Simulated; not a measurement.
# K on Mo(110): change of the work function, part 2 of 4

Wanted: Δφ(θ) for K/Mo(110), starting from the hollow site.

Plane-wave DFT, PBE, built-in PAW.

So far, work function, upper face (eV): step 2 (the clean slab) 4.60.

## 3. The covered slab, k-mesh 4×4×1, coverage 0.111 ML

System of this step: KMo36 (K/Mo(110)). The cell holds 37 atoms: 36 Mo and 1 K. Cell: a = 8.184 Å, b = 8.184 Å, c = 27.974 Å, α = 90.0°, β = 90.0°, γ = 70.5°. Vacuum lies along c.

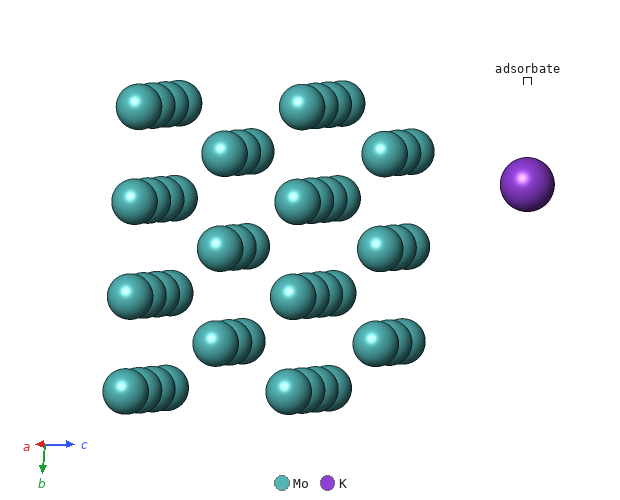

The cell of this step (molybdenum teal, potassium purple). Some periodic images of atoms are drawn too.

The clean slab as it ended is repeated in the plane and the adsorbate is set on one face; the cell's size fixes the coverage, and the k-mesh shrinks with it to keep the sampling density about even. Adsorbate and upper layers relax, since the dipole depends on the height.

input.yaml reads:

```yaml
crystal:
  lattice:
    - [6.6821590821, -4.725, 0.0]
    - [6.6821590821, 4.725, 0.0]
    - [0.0, 0.0, 27.9738267949]
  atoms:
    - { symbol: Mo, position: [0.0, 0.0, 0.3217293103] }
    - { symbol: Mo, position: [0.1666666667, 0.1666666667, 0.4013532522] }
    - { symbol: Mo, position: [0.0, 0.0, 0.481771987] }
    - { symbol: Mo, position: [0.1666666667, 0.1666666667, 0.5584919775] }
    - { symbol: Mo, position: [0.0, 0.3333333333, 0.3217293103] }
    - { symbol: Mo, position: [0.1666666667, 0.5, 0.4013532522] }
    - { symbol: Mo, position: [0.0, 0.3333333333, 0.481771987] }
    - { symbol: Mo, position: [0.1666666667, 0.5, 0.5584919775] }
    - { symbol: Mo, position: [0.0, 0.6666666667, 0.3217293103] }
    - { symbol: Mo, position: [0.1666666667, 0.8333333333, 0.4013532522] }
    - { symbol: Mo, position: [0.0, 0.6666666667, 0.481771987] }
    - { symbol: Mo, position: [0.1666666667, 0.8333333333, 0.5584919775] }
    - { symbol: Mo, position: [0.3333333333, 0.0, 0.3217293103] }
    - { symbol: Mo, position: [0.5, 0.1666666667, 0.4013532522] }
    - { symbol: Mo, position: [0.3333333333, 0.0, 0.481771987] }
    - { symbol: Mo, position: [0.5, 0.1666666667, 0.5584919775] }
    - { symbol: Mo, position: [0.3333333333, 0.3333333333, 0.3217293103] }
    - { symbol: Mo, position: [0.5, 0.5, 0.4013532522] }
    - { symbol: Mo, position: [0.3333333333, 0.3333333333, 0.481771987] }
    - { symbol: Mo, position: [0.5, 0.5, 0.5584919775] }
    - { symbol: Mo, position: [0.3333333333, 0.6666666667, 0.3217293103] }
    - { symbol: Mo, position: [0.5, 0.8333333333, 0.4013532522] }
    - { symbol: Mo, position: [0.3333333333, 0.6666666667, 0.481771987] }
    - { symbol: Mo, position: [0.5, 0.8333333333, 0.5584919775] }
    - { symbol: Mo, position: [0.6666666667, 0.0, 0.3217293103] }
    - { symbol: Mo, position: [0.8333333333, 0.1666666667, 0.4013532522] }
    - { symbol: Mo, position: [0.6666666667, 0.0, 0.481771987] }
    - { symbol: Mo, position: [0.8333333333, 0.1666666667, 0.5584919775] }
    - { symbol: Mo, position: [0.6666666667, 0.3333333333, 0.3217293103] }
    - { symbol: Mo, position: [0.8333333333, 0.5, 0.4013532522] }
    - { symbol: Mo, position: [0.6666666667, 0.3333333333, 0.481771987] }
    - { symbol: Mo, position: [0.8333333333, 0.5, 0.5584919775] }
    - { symbol: Mo, position: [0.6666666667, 0.6666666667, 0.3217293103] }
    - { symbol: Mo, position: [0.8333333333, 0.8333333333, 0.4013532522] }
    - { symbol: Mo, position: [0.6666666667, 0.6666666667, 0.481771987] }
    - { symbol: Mo, position: [0.8333333333, 0.8333333333, 0.5584919775] }
    - { symbol: K, position: [0.28, 0.28, 0.6782706897] }
kpoints:
  mp_grid: { grid: [4, 4, 1] }
hamiltonian:
  xc: pbe
scf:
  occupations: { method: fermi_dirac, width: 0.1 }
  convergence: { dr2_threshold: 1.0e-08 }
efield:
  axis: 3
  dipole_correction: true
  ramp_position: 0.97
  ramp_width: 0.06
relax:
  f_tol: 0.02
  max_steps: 60
  constraints:
    - { sites: [0, 1, 4, 5, 8, 9, 12, 13, 16, 17, 20, 21, 24, 25, 28, 29, 32, 33] }
output:
  write_potential: true
  write_density: true
  volumetric_format: npy
```

The run is started by

```sh
$ dft run input.yaml --threads 4 --pin off --max-ram 16384MiB --backend cpu --events-out ev --progress --plain --runs-dir out
```

Numbers of over 12 decimals in the logs are rounded to 6 here.

The program printed:

```text
[...]
Crystal: 37 atoms, lattice volume = 1766.447 Å³
Basis set: ecut = 420 eV, 34593 PW (Γ), exchange–correlation on 120×120×384 points (8 copies of the dense FFT grid, shifted against one another)
Bands: 308, of which v1, the nominal top of the filled ones, is band 257 counted from 1 (256 counted from 0)
Symmetry: 2 space group operations
[...]
k-points: 7 of 16 (time reversal used)
[...]
SCF iter   1: F=—  HF=-179934.161161 eV  |F-HF|=—  |Δ(HF+E_count)|=         —  Δρ=5.75e-3  dr2=1.90e1  ethr=1.77e-3  p=1.338 e·Å  D=1.37e-1 V/Å  ΔV_dip=-3.83 eV  dr2_dipole=9.98e0  V_vac-E_F(+/−)=1.13/4.97 eV  ⟨swp⟩=11.1  Hψ=11251  notcnv=0
[...]
SCF iter  10: F=-179933.840120 eV  HF=-179933.840120 eV  |F-HF|=2.03e-8  |Δ(HF+E_count)|=   5.47e-8  Δρ=3.86e-7  dr2=3.66e-9  ethr=1.95e-12  p=0.982 e·Å  D=1.01e-1 V/Å  ΔV_dip=-2.81 eV  dr2_dipole=1.76e-11  V_vac-E_F(+/−)=1.86/4.68 eV  ⟨swp⟩=11.6  Hψ=16028  notcnv=0
SCF 1 converged in 10 iterations: F = -179933.840120 eV  dr2 = 3.66e-9
[...]
relax step   1: F+E_penalty+E_count = -179933.84012004 eV  Δ(F+E_penalty+E_count) = +0.000e0 eV  max|allowed force component| = 3.634e-1 eV/Å  Δτ_max = 0.0000 Å  (10 SCF iters, accepted)
[...]
SCF iter   9: F=-179933.857437 eV  HF=-179933.857437 eV  |F-HF|=2.82e-9  |Δ(HF+E_count)|=   3.33e-8  Δρ=3.20e-7  dr2=3.04e-9  ethr=1.95e-12  p=0.946 e·Å  D=9.69e-2 V/Å  ΔV_dip=-2.71 eV  dr2_dipole=6.96e-11  V_vac-E_F(+/−)=1.97/4.68 eV  ⟨swp⟩=11.1  Hψ=15325  notcnv=0
SCF 2 converged in 9 iterations: F = -179933.857437 eV  dr2 = 3.04e-9
[...]
relax step   2: F+E_penalty+E_count = -179933.85743739 eV  Δ(F+E_penalty+E_count) = -1.732e-2 eV  max|allowed force component| = 2.767e-1 eV/Å  Δτ_max = 0.0790 Å  (9 SCF iters, accepted)
SCF iter   1: F=—  HF=-179933.892351 eV  |F-HF|=—  |Δ(HF+E_count)|=         —  Δρ=1.22e-3  dr2=5.69e-2  ethr=1.26e-4  p=0.946 e·Å  D=9.69e-2 V/Å  ΔV_dip=-2.71 eV  dr2_dipole=9.45e-3  V_vac-E_F(+/−)=1.97/4.68 eV  ⟨swp⟩=4.0  Hψ=4320  notcnv=0
[...]
SCF iter   9: F=-179933.893353 eV  HF=-179933.893353 eV  |F-HF|=3.84e-9  |Δ(HF+E_count)|=   1.68e-8  Δρ=2.47e-7  dr2=2.78e-9  ethr=1.95e-12  p=0.908 e·Å  D=9.31e-2 V/Å  ΔV_dip=-2.60 eV  dr2_dipole=4.01e-12  V_vac-E_F(+/−)=2.07/4.68 eV  ⟨swp⟩=10.9  Hψ=14836  notcnv=0
SCF 3 converged in 9 iterations: F = -179933.893353 eV  dr2 = 2.78e-9
relax step   3: F+E_penalty+E_count = -179933.89335322 eV  Δ(F+E_penalty+E_count) = -3.592e-2 eV  max|allowed force component| = 8.134e-2 eV/Å  Δτ_max = 0.0971 Å  (9 SCF iters, accepted)
[... from here on, the SCF cycles and remarks between the steps are left out ...]
relax step   4: F+E_penalty+E_count = -179933.89648065 eV  Δ(F+E_penalty+E_count) = -3.127e-3 eV  max|allowed force component| = 3.314e-2 eV/Å  Δτ_max = 0.0625 Å  (8 SCF iters, accepted)
relax step   5: F+E_penalty+E_count = -179933.89792777 eV  Δ(F+E_penalty+E_count) = -1.447e-3 eV  max|allowed force component| = 2.842e-2 eV/Å  Δτ_max = 0.0681 Å  (8 SCF iters, accepted)
relax step   6: F+E_penalty+E_count = -179933.90004292 eV  Δ(F+E_penalty+E_count) = -2.115e-3 eV  max|allowed force component| = 2.858e-2 eV/Å  Δτ_max = 0.1348 Å  (8 SCF iters, accepted)
relax step   7: F+E_penalty+E_count = -179933.90213158 eV  Δ(F+E_penalty+E_count) = -2.089e-3 eV  max|allowed force component| = 3.793e-2 eV/Å  Δτ_max = 0.1951 Å  (8 SCF iters, accepted)
relax step   8: F+E_penalty+E_count = -179933.90374914 eV  Δ(F+E_penalty+E_count) = -1.618e-3 eV  max|allowed force component| = 2.797e-2 eV/Å  Δτ_max = 0.1939 Å  (8 SCF iters, accepted)
relax step   9: F+E_penalty+E_count = -179933.90443026 eV  Δ(F+E_penalty+E_count) = -6.811e-4 eV  max|allowed force component| = 1.451e-2 eV/Å  Δτ_max = 0.0753 Å  (8 SCF iters, accepted)
relax step  10: F+E_penalty+E_count = -179933.90420299 eV  Δ(F+E_penalty+E_count) = +2.273e-4 eV  max|allowed force component| = 2.225e-2 eV/Å  Δτ_max = 0.0265 Å  (7 SCF iters, rejected (line search))
SCF iter   1: F=—  HF=-179933.901716 eV  |F-HF|=—  |Δ(HF+E_count)|=         —  Δρ=2.95e-4  dr2=1.08e-3  ethr=2.43e-6  p=0.890 e·Å  D=9.11e-2 V/Å  ΔV_dip=-2.55 eV  dr2_dipole=3.02e-5  V_vac-E_F(+/−)=2.13/4.68 eV  ⟨swp⟩=3.0  Hψ=3794  notcnv=0
[...]
SCF iter   6: F=-179933.904555 eV  HF=-179933.904555 eV  |F-HF|=1.17e-8  |Δ(HF+E_count)|=   8.95e-8  Δρ=4.98e-7  dr2=6.90e-9  ethr=1.95e-12  p=0.887 e·Å  D=9.09e-2 V/Å  ΔV_dip=-2.54 eV  dr2_dipole=1.23e-10  V_vac-E_F(+/−)=2.14/4.68 eV  ⟨swp⟩=8.6  Hψ=16647  notcnv=0
SCF 11 converged in 6 iterations: F = -179933.904555 eV  dr2 = 6.90e-9
relax step  11: F+E_penalty+E_count = -179933.90455529 eV  Δ(F+E_penalty+E_count) = -1.250e-4 eV  max|allowed force component| = 6.477e-3 eV/Å  Δτ_max = 0.0074 Å  (6 SCF iters, accepted)
NSCF: frozen V_eff on 7 k-points
[...]
SCF converged after 6 iterations
Free energy (F): -179933.904555 eV
[...]
Internal energy: -179932.861968 eV  (E = F + TS)
E sigma→0 (E₀):  -179933.383262 eV
Entropy (-TS):   -1.042587 eV (-28.178 meV/atom)
Fermi energy:    4.636013 eV
Dipole field:    D = 0.090913 V/Å  (p = 0.887491 e·Å, saw-weighted, corrected)
Work function:   Φ+ = 2.1350 eV   Φ− = 4.6781 eV
[...]
--- Forces (eV/Å), atoms counted from 1 ---
  atom   1  Mo    -0.00175706     0.00000000     0.50114282
  atom   2  Mo    -0.01709618     0.00000000    -0.51369604
  atom   3  Mo    -0.00497546     0.00000000     0.00083593
  atom   4  Mo    -0.00158296     0.00000000     0.00369402
  atom   5  Mo    -0.00032807    -0.00234113     0.49918354
  atom   6  Mo    -0.00053242     0.00208961    -0.49387865
  atom   7  Mo    -0.00161082     0.00517625    -0.00079768
  atom   8  Mo     0.00083897     0.00162347     0.00129192
  atom   9  Mo     0.00009743    -0.00533095     0.50083126
  atom  10  Mo    -0.00089508    -0.00264031    -0.50058452
  atom  11  Mo    -0.00012452     0.00450480     0.00163995
  atom  12  Mo    -0.00019243    -0.00034094    -0.00068735
  atom  13  Mo    -0.00032807     0.00234113     0.49918354
  atom  14  Mo    -0.00053242    -0.00208961    -0.49387865
  atom  15  Mo    -0.00161082    -0.00517625    -0.00079768
  atom  16  Mo     0.00083897    -0.00162347     0.00129192
  atom  17  Mo    -0.00002364     0.00000000     0.49012238
  atom  18  Mo     0.01634975     0.00000000    -0.51214328
  atom  19  Mo     0.00647736     0.00000000    -0.00018393
  atom  20  Mo    -0.00046571     0.00000000    -0.00273891
  atom  21  Mo     0.00035346    -0.00248991     0.49915196
  atom  22  Mo     0.00058591     0.00278397    -0.50033015
  atom  23  Mo     0.00294621    -0.00183239     0.00142079
  atom  24  Mo    -0.00094924    -0.00238703    -0.00099459
  atom  25  Mo     0.00009743     0.00533095     0.50083126
  atom  26  Mo    -0.00089508     0.00264031    -0.50058452
  atom  27  Mo    -0.00012452    -0.00450480     0.00163995
  atom  28  Mo    -0.00019243     0.00034094    -0.00068735
  atom  29  Mo     0.00035346     0.00248991     0.49915196
  atom  30  Mo     0.00058591    -0.00278397    -0.50033015
  atom  31  Mo     0.00294621     0.00183239     0.00142079
  atom  32  Mo    -0.00094924     0.00238703    -0.00099459
  atom  33  Mo     0.00176814     0.00000000     0.50127932
  atom  34  Mo    -0.00008028     0.00000000    -0.48172454
  atom  35  Mo     0.00221339     0.00000000     0.00174408
  atom  36  Mo    -0.00095466     0.00000000    -0.00217148
  atom  37  K     -0.00027754     0.00000000     0.00132595
  max |Σ_I F_I| component: 2.60e-5 eV/Å
--- Band table (eV; the first three rows and the last of 7) ---
  k-point 0: bands = [... 253 lower, 4.4287, 4.5363, 4.7514, 4.7681, 4.9710, 4.9875, 5.0185, 5.2272, ... 47 higher]
  k-point 1: bands = [... 253 lower, 4.5637, 4.6306, 4.8590, 4.8640, 4.9345, 4.9577, 4.9769, 5.0393, ... 47 higher]
  k-point 2: bands = [... 253 lower, 4.4887, 4.6117, 4.6203, 4.6827, 4.7259, 4.7284, 4.7527, 4.9398, ... 47 higher]
  k-point 6: bands = [... 253 lower, 4.1783, 4.1880, 4.2048, 4.2114, 4.3336, 4.3728, 4.4491, 4.4582, ... 47 higher]
--- Relaxed structure (11 steps of the walk, 10 accepted, 0 SCFs on fresh bases) ---
  F+E_penalty+E_count = -179933.90455529 eV   max|allowed force component| = 6.477e-3 eV/Å
  atoms:
    - { symbol: Mo, position: [0.0, 0.0, 0.3217293103] }
    - { symbol: Mo, position: [0.1666666667, 0.1666666667, 0.401353] }
    - { symbol: Mo, position: [4.3620662730197996e-5, 4.3620662730197996e-5, 0.481700] }
    - { symbol: Mo, position: [0.166289, 0.166289, 0.558914] }
    - { symbol: Mo, position: [2.7755575615628914e-17, 0.333333, 0.3217293103] }
    - { symbol: Mo, position: [0.166667, 0.5, 0.401353] }
    - { symbol: Mo, position: [-0.000629391, 0.333159, 0.481588] }
    - { symbol: Mo, position: [0.166452, 0.500201, 0.558020] }
    - { symbol: Mo, position: [0.0, 0.6666666667, 0.3217293103] }
    - { symbol: Mo, position: [0.166667, 0.8333333333, 0.401353] }
    - { symbol: Mo, position: [-0.000342225, 0.667003, 0.481475] }
    - { symbol: Mo, position: [0.167229, 0.832965, 0.559250] }
    - { symbol: Mo, position: [0.333333, 2.7755575615628914e-17, 0.3217293103] }
    - { symbol: Mo, position: [0.5, 0.166667, 0.401353] }
    - { symbol: Mo, position: [0.333159, -0.000629391, 0.481588] }
    - { symbol: Mo, position: [0.500201, 0.166452, 0.558020] }
    - { symbol: Mo, position: [0.333333, 0.333333, 0.3217293103] }
    - { symbol: Mo, position: [0.5, 0.5, 0.401353] }
    - { symbol: Mo, position: [0.333303, 0.333303, 0.481354] }
    - { symbol: Mo, position: [0.500408, 0.500408, 0.558918] }
    - { symbol: Mo, position: [0.3333333333, 0.666667, 0.3217293103] }
    - { symbol: Mo, position: [0.500000, 0.833333, 0.401353] }
    - { symbol: Mo, position: [0.333455, 0.667327, 0.481585] }
    - { symbol: Mo, position: [0.499424, 0.833727, 0.559253] }
    - { symbol: Mo, position: [0.6666666667, 0.0, 0.3217293103] }
    - { symbol: Mo, position: [0.8333333333, 0.166667, 0.401353] }
    - { symbol: Mo, position: [0.667003, -0.000342225, 0.481475] }
    - { symbol: Mo, position: [0.832965, 0.167229, 0.559250] }
    - { symbol: Mo, position: [0.666667, 0.3333333333, 0.3217293103] }
    - { symbol: Mo, position: [0.833333, 0.500000, 0.401353] }
    - { symbol: Mo, position: [0.667327, 0.333455, 0.481585] }
    - { symbol: Mo, position: [0.833727, 0.499424, 0.559253] }
    - { symbol: Mo, position: [0.6666666667, 0.6666666667, 0.3217293103] }
    - { symbol: Mo, position: [0.8333333333, 0.8333333333, 0.401353] }
    - { symbol: Mo, position: [0.666628, 0.666628, 0.481700] }
    - { symbol: Mo, position: [0.833342, 0.833342, 0.558637] }
    - { symbol: K, position: [0.333799, 0.333799, 0.670135] }
```

Run time: 24 min. Hardware: 4 threads of Arm Neoverse V2, shared host; peak memory 9.8 GiB.

Step by step:

```tsv
step	energy less that of the first step (eV)	largest force component (eV/Å)
1	0.0000	0.3634
2	-0.0173	0.2767
3	-0.0532	0.0813
4	-0.0564	0.0331
5	-0.0578	0.0284
6	-0.0599	0.0286
7	-0.0620	0.0379
8	-0.0636	0.0280
9	-0.0643	0.0145
10	-0.0641	0.0223
11	-0.0644	0.0065
```

Relaxation step 10 was tried and not accepted.

Forces are held to the 2 operations that the run works with; a distortion that breaks them can't arise in this run.

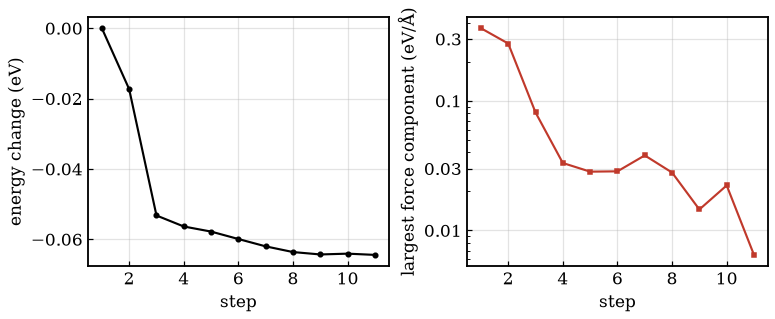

Energy and largest force along the relaxation.

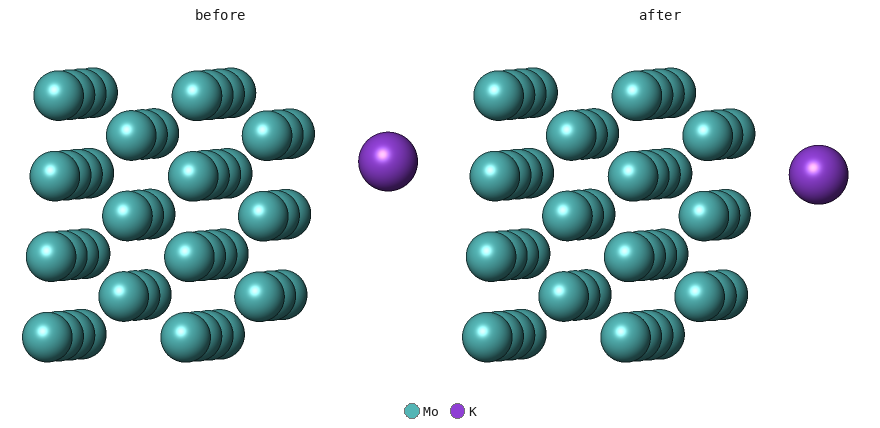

Before and after, at one scale.

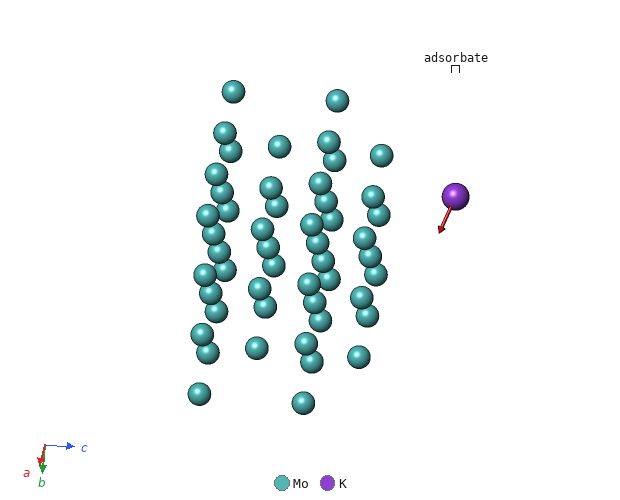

Displacements in the relaxation, exaggerated; the longest in the cell stands for 0.75 Å. Some periodic images of atoms are drawn too.

The atoms that moved most (Å):

```tsv
atom	dx	dy	dz	length
K37	0.719	0.000	-0.228	0.754
Mo24	-0.001	0.005	0.021	0.022
Mo32	-0.001	-0.005	0.021	0.022
Mo12	0.001	-0.004	0.021	0.022
Mo28	0.001	0.004	0.021	0.022
Mo16	0.000	-0.002	-0.013	0.013
Mo8	0.000	0.002	-0.013	0.013
Mo20	0.005	0.000	0.012	0.013
```

Final coordinates:

```cif
data_structure
_symmetry_space_group_name_H-M 'P 1'
_symmetry_Int_Tables_number 1
_cell_length_a 8.1839
_cell_length_b 8.1839
_cell_length_c 27.9738
_cell_angle_alpha 90.000
_cell_angle_beta 90.000
_cell_angle_gamma 70.529
_cell_volume 1766.45
loop_
_atom_site_label
_atom_site_type_symbol
_atom_site_fract_x
_atom_site_fract_y
_atom_site_fract_z
_atom_site_occupancy
Mo1 Mo 0.00000 0.00000 0.32173 1
Mo2 Mo 0.16667 0.16667 0.40135 1
Mo3 Mo 0.00004 0.00004 0.48170 1
Mo4 Mo 0.16629 0.16629 0.55891 1
Mo5 Mo 0.00000 0.33333 0.32173 1
Mo6 Mo 0.16667 0.50000 0.40135 1
Mo7 Mo 0.99937 0.33316 0.48159 1
Mo8 Mo 0.16645 0.50020 0.55802 1
Mo9 Mo 0.00000 0.66667 0.32173 1
Mo10 Mo 0.16667 0.83333 0.40135 1
Mo11 Mo 0.99966 0.66700 0.48147 1
Mo12 Mo 0.16723 0.83296 0.55925 1
Mo13 Mo 0.33333 0.00000 0.32173 1
Mo14 Mo 0.50000 0.16667 0.40135 1
Mo15 Mo 0.33316 0.99937 0.48159 1
Mo16 Mo 0.50020 0.16645 0.55802 1
Mo17 Mo 0.33333 0.33333 0.32173 1
Mo18 Mo 0.50000 0.50000 0.40135 1
Mo19 Mo 0.33330 0.33330 0.48135 1
Mo20 Mo 0.50041 0.50041 0.55892 1
Mo21 Mo 0.33333 0.66667 0.32173 1
Mo22 Mo 0.50000 0.83333 0.40135 1
Mo23 Mo 0.33345 0.66733 0.48158 1
Mo24 Mo 0.49942 0.83373 0.55925 1
Mo25 Mo 0.66667 0.00000 0.32173 1
Mo26 Mo 0.83333 0.16667 0.40135 1
Mo27 Mo 0.66700 0.99966 0.48147 1
Mo28 Mo 0.83296 0.16723 0.55925 1
Mo29 Mo 0.66667 0.33333 0.32173 1
Mo30 Mo 0.83333 0.50000 0.40135 1
Mo31 Mo 0.66733 0.33345 0.48158 1
Mo32 Mo 0.83373 0.49942 0.55925 1
Mo33 Mo 0.66667 0.66667 0.32173 1
Mo34 Mo 0.83333 0.83333 0.40135 1
Mo35 Mo 0.66663 0.66663 0.48170 1
Mo36 Mo 0.83334 0.83334 0.55864 1
K37 K 0.33380 0.33380 0.67014 1
```

This step gave:

```yaml
energy_at_zero_smearing: -179933.3833 eV
work_function_upper_face: 2.135 eV
work_function_lower_face: 4.678 eV
dipole_along_the_normal: 0.8875 e·Å
step_between_the_vacuum_levels: -2.543 eV
```

Running mean over 2.227 Å of the planar mean; the ramp of the sawtooth is left out. Table of electron's electrostatic potential energy less the Fermi level by z:

```tsv
z (Å)	electron's electrostatic potential energy less the Fermi level (eV)
4	4.68
5	4.67
6	4.54
7	3.20
8	-6.00
9	-12.4
10	-12.7
11	-12.9
12	-12.8
13	-12.9
14	-13.3
15	-13.2
16	-11.5
17	-1.94
18	2.20
19	1.68
20	1.82
21	2.11
22	2.13
23	2.13
24	2.13
```

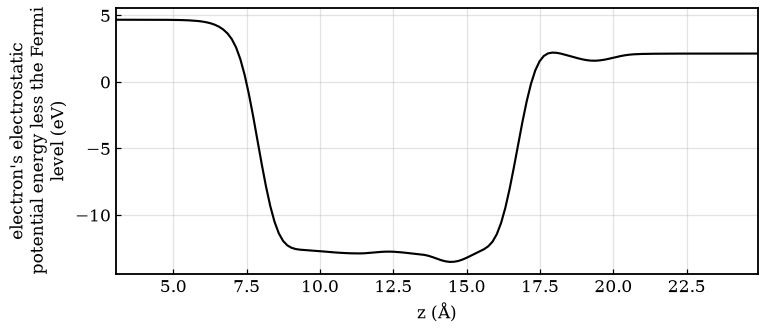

Electron's electrostatic potential energy less the Fermi level against z.

The relaxation took 11 steps and lowered the energy by 0.064 eV; the largest force on the free atoms ends at 0.0065 eV/Å.

The covered face has 2.13 eV, -2.46 eV against the clean one; the bare back face has moved by -0.02 eV, a measure of how thin the slab is.

(Part 2 of 4 ends here.)

[Logs are printed without paths, hosts, clocks, repeated set-up lines and the standing remarks that a program may print on its own settings, such as how far it seeks lower states.]

[Hosts, paths, dates, database ids (printed as entryN), source tags and the programs' standing remarks are cut or masked in the printed files.]

[Maps of the electrostatic potential energy from the program leave out the sawtooth potential of an applied field or a dipole correction, so their vacuum need not be flat; planar profiles and work functions include it.]
